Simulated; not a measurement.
Be$_{16}$P: several calculations on one system

Part 1: Relaxation

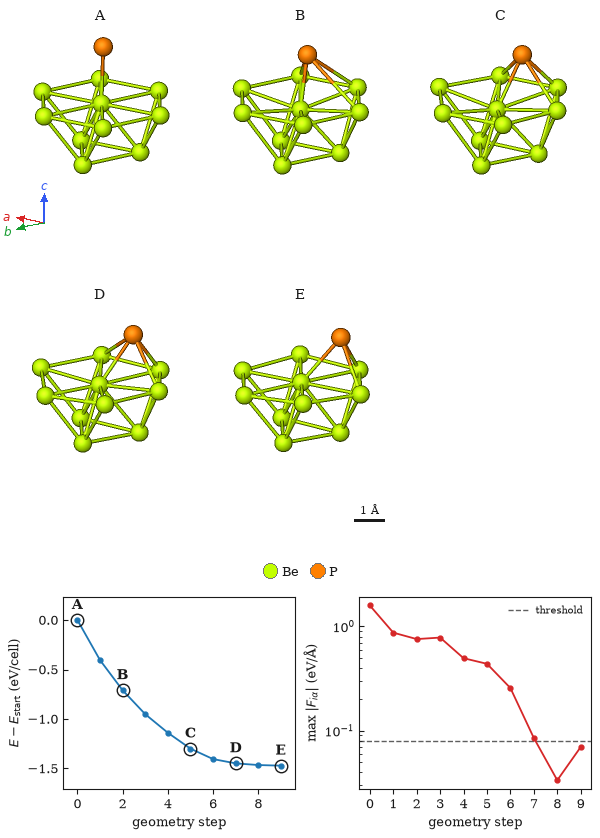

Frames of a constrained relaxation of a slab of composition Be16P, marked on the history of the run. Style: ball-and-stick. Shown: the atoms within 4.2 Å of the atom that moves most (axes of the 2 × 2 repeat of the cell, outlined in the plane, without the vacuum (origin shifted)), from a free direction.

It is P on Be(0001), set down by a guess. The run prepares the start of a later molecular dynamics calculation, from a guessed geometry. 4 atoms are held fixed.

Level of theory: DFT PBE, scalar-relativistic, plane waves, PAW. Settings: plane-wave cutoff 420 eV; k-point mesh 3 × 3 × 1; occupations fermi dirac; smearing width 0.15 eV; no spin polarisation; atoms relaxed in a fixed cell; force threshold 0.08 eV/Å; at most 25 steps.

Describe the path.

After 9 geometry steps the energy has fallen by 1.472 eV per cell of the calculation. Largest force component left free by the constraints: 1.6 eV/Å at the start, 0.07 eV/Å at the end. The atom that moves furthest is the P atom (1.35 Å at 72° to the normal (−c side)). By element the largest moves are P 1.35 Å, Be 0.13 Å. The cell stays as it was. Near-neighbour distances that change, for instance: Be–P 3.059 → 2.102 Å, Be–P 3.023 → 2.116 Å, Be–P 2.062 → 2.119 Å, Be–Be 2.229 → 2.278 Å. The run took 48 s on 1 thread of Arm Neoverse V2 (shared host), peak memory 0.43 GiB. From step 0 to 2: the P atom moves most (0.38 Å), energy −0.710 eV per cell of the calculation. From step 2 to 5: the P atom moves most (0.57 Å), energy −0.590 eV per cell of the calculation. From step 5 to 7: the P atom moves most (0.39 Å), energy −0.149 eV per cell of the calculation. From step 7 to 9: the P atom moves most (0.39 Å), energy −23.3 meV per cell of the calculation.

Limits of the set-up: the k-point mesh may be coarse for a cell with partly filled bands; the program's low-accuracy preset was used; the periodic images lie only 4.6 Å apart, so the values are limited by the cell's size.

Part 2: Dynamics

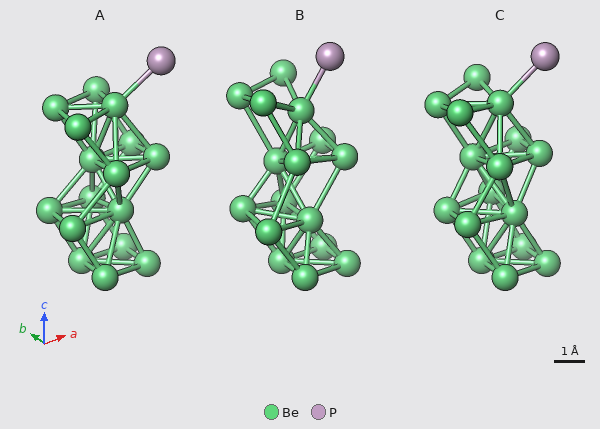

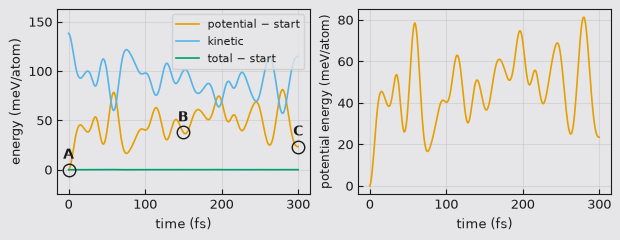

First-principles dynamics of P on Be(0001) (17 atoms in the cell), 300 fs long. It starts from the last geometry of an earlier run, with fresh velocities. Frames (A at 0 fs, B at 150 fs, C at 300 fs) and the history of the run. A ball-and-stick model of the simulation cell, with the vacuum cut short, seen slightly off an axis. Bonds to atoms that aren't drawn are left out.

Method: DFT PBE, scalar-relativistic, plane waves, PAW. Set-up: plane-wave cutoff 420 eV; k-point mesh 3 × 3 × 1; Fermi-Dirac smearing 0.15 eV; low-accuracy preset; 4 atoms held fixed; constant energy (NVE); velocities drawn for 1400 K; time step 1 fs.

What do the frames and curves show?

Answer. The mean temperature in the second half is 872 K (standard deviation 144 K). The potential energy in the second half lies on average 52.3 meV per atom above the first frame. In the second half of the run the atoms are, in the root-mean-square, this far from where they began (common drift taken out): P 1.06 Å, Be 0.70 Å. Against the typical shortest distance between atoms in the first frame, about 2.1 Å these are wide excursions, but the first-neighbour bonds of the start all hold: the network flexes, or its layers or units shift against each other, without breaking.

Limits of the set-up: the k-point mesh may be coarse for a cell with partly filled bands; the program's low-accuracy preset was used; the periodic images lie only 4.6 Å apart, so the values are limited by the cell's size.

Cost: 13 min on 1 thread of Arm Neoverse V2 (shared host), peak memory 0.47 GiB.

Part 3: Energy conservation

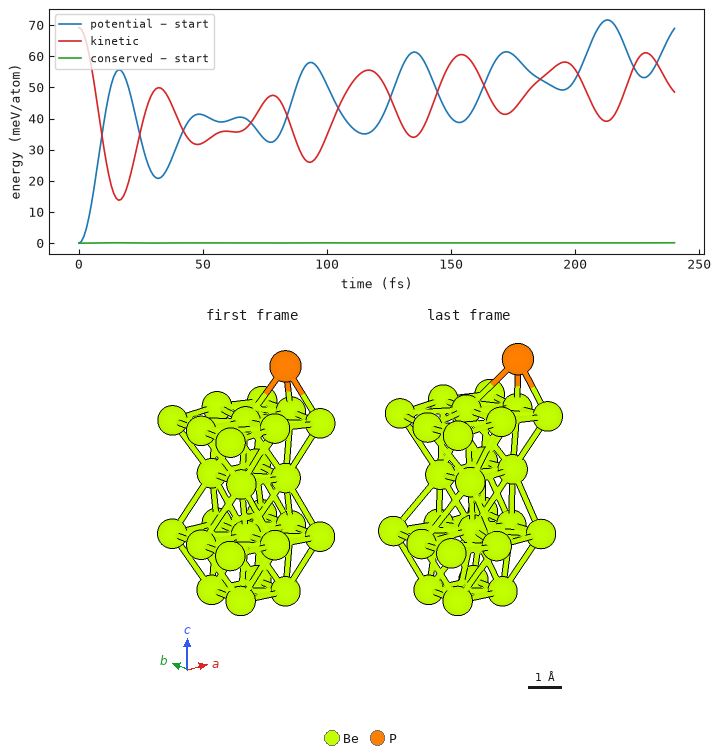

First-principles dynamics of P on Be(0001) (17 atoms in the cell), 240 fs long. A ball-and-stick model of the simulation cell, with the vacuum cut short, seen slightly off an axis. Bonds to atoms that aren't drawn are left out.

Level of theory: DFT PBE, scalar-relativistic, plane waves, PAW. Settings: plane-wave cutoff 420 eV; k-point mesh 3 × 3 × 1; Fermi-Dirac smearing 0.15 eV; low-accuracy preset; 4 atoms held fixed; Nosé-Hoover thermostat (NVT); set temperature 700 K; time step 1 fs; thermostat time 100.0 fs.

**How well is the energy conserved, and can the run be trusted?**

The conserved quantity stays between 0 and 0.13 meV per atom of its start. A straight-line fit has a slope that amounts to +0.053 meV per atom over 240 fs (0.1 % of the mean kinetic energy), and the ripple about it is 0.2 % of the kinetic energy's fluctuation. With a drift under 2 % and a ripple under 7 %, the integration is accurate. Over the second half the temperature averages 501 K (spread ±77 K). The potential energy in the second half lies on average 54.9 meV per atom above the first frame.

Limits of the set-up: the k-point mesh may be coarse for a cell with partly filled bands; the program's low-accuracy preset was used; the periodic images lie only 4.6 Å apart, so the values are limited by the cell's size.
